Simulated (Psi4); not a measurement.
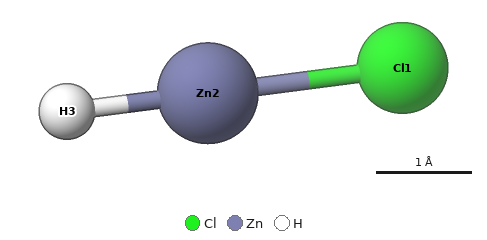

The structure as given in the input (ball-and-stick view, seen at a tilt; atoms are numbered from 1 in the order of the input). Sticks mark near contacts.

# Property calculation, with input and output: ZnHCl

System: ZnHCl, SMILES [Cl][ZnH].
Method: PBE/cc-pVDZ, RKS (Psi4 1.11).

The run did not end well. The geometry comes from this level: PBE0-D4/def2-TZVP.

### Input file (input.inp)
```
memory 1600 MB

molecule {
  0 1
  Cl     1.621600    -0.593300     0.815700
  Zn    -0.168900     0.036300    -0.087800
  H     -1.463600     0.492300    -0.741100
  symmetry c1
}

set globals {
  basis                cc-pVDZ
  reference            rks
  puream               true
  scf_type             pk
  dft_radial_points    99
  dft_spherical_points 590
}

result, w = energy("pbe", return_wfn=True)
oeprop(w, "DIPOLE", "QUADRUPOLE", "MULLIKEN_CHARGES", "LOWDIN_CHARGES")
```

Command:
```bash
psi4 input.inp input.out -n 1
```

### What the program printed
```
Psi4 1.11 release

   => Loading Basis Set <=

    Name: CC-PVDZ
    Role: ORBITAL
    Keyword: BASIS

         ---------------------------------------------------------
                                   SCF
                              RKS Reference
                        1 Threads,   1525 MiB Core
         ---------------------------------------------------------

  ==> Geometry <==

    Molecular point group: c1
    Full point group: C1v

    Geometry (in Angstrom), charge = 0, multiplicity = 1:

       Center              X                  Y                   Z               Mass
    ------------   -----------------  -----------------  -----------------  -----------------
         CL           1.318172951089    -0.413900746260    -0.000000000000    34.968852682000
         ZN          -0.687335517896     0.215809060578     0.000000000000    63.929142010000
         H           -2.137499799128     0.671888590308     0.000000000000     1.007825032230

  Running in c1 symmetry.

  Rotational constants: A = 35413188.76900  B =      0.16056  C =      0.16056 [cm^-1]
  Rotational constants: A = 1061660690667.79016  B =   4813.55027  C =   4813.55025 [MHz]
  Nuclear repulsion =  141.315874602405017

  Charge       = 0
  Multiplicity = 1
  Electrons    = 48
  Nalpha       = 24
  Nbeta        = 24

  ==> Algorithm <==

  SCF Algorithm Type is PK.
  DIIS enabled.
  MOM disabled.
  Fractional occupation disabled.
  Guess Type is SAD.
  Energy threshold   = 1.00e-06
  Density threshold  = 1.00e-06
  Integral threshold = 1.00e-12

  ==> Primary Basis <==

  Basis Set: CC-PVDZ
    Blend: CC-PVDZ
    Number of shells: 26
    Number of basis functions: 66
    Number of Cartesian functions: 73
    Spherical Harmonics?: true
    Max angular momentum: 3

  ==> DFT Potential <==

   => LibXC <=

    Version 7.1.2

   => Composite Functional: PBE <=

    PBE GGA Exchange-Correlation Functional

    Deriv               =              1
    GGA                 =           TRUE
    Meta                =          FALSE

    Exchange Hybrid     =          FALSE
    MP2 Hybrid          =          FALSE

   => Exchange Functionals <=

    1.0000     XC_GGA_X_PBE

   => Correlation Functionals <=

    1.0000     XC_GGA_C_PBE

   => LibXC Density Thresholds  <==

    XC_GGA_C_PBE:  1.00E-12
    XC_GGA_X_PBE:  1.00E-15

   => Molecular Quadrature <=

    Radial Scheme          =       TREUTLER
    Pruning Scheme         =           NONE
    Nuclear Scheme         =       TREUTLER

    Blocking Scheme        =         OCTREE
    BS radius alpha        =              1
    Pruning alpha          =              1
    Radial Points          =             99
    Spherical Points       =            590
    Total Points           =         167654
    Total Blocks           =           1333
    Max Points             =            256
    Max Functions          =             66
    Weights Tolerance      =       1.00E-15

  ==> Integral Setup <==

  Using in-core PK algorithm.
   Calculation information:
      Number of atoms:                   3
      Number of AO shells:              26
      Number of primitives:            229
      Number of atomic orbitals:        73
      Number of basis functions:        66

      Integral cutoff                 1.00e-12
      Number of threads:                 1

  Performing in-core PK
  Using 4890732 doubles for integral storage.
```

### Outcome

- outcome: stopped at the time limit
- hardware: 1 thread of Intel Xeon (Sapphire Rapids), 64 GiB of memory available, shared host
- wall time: 90 s
- peak memory: 1.2 GiB

The run was cut off by its time limit, so the output is incomplete.
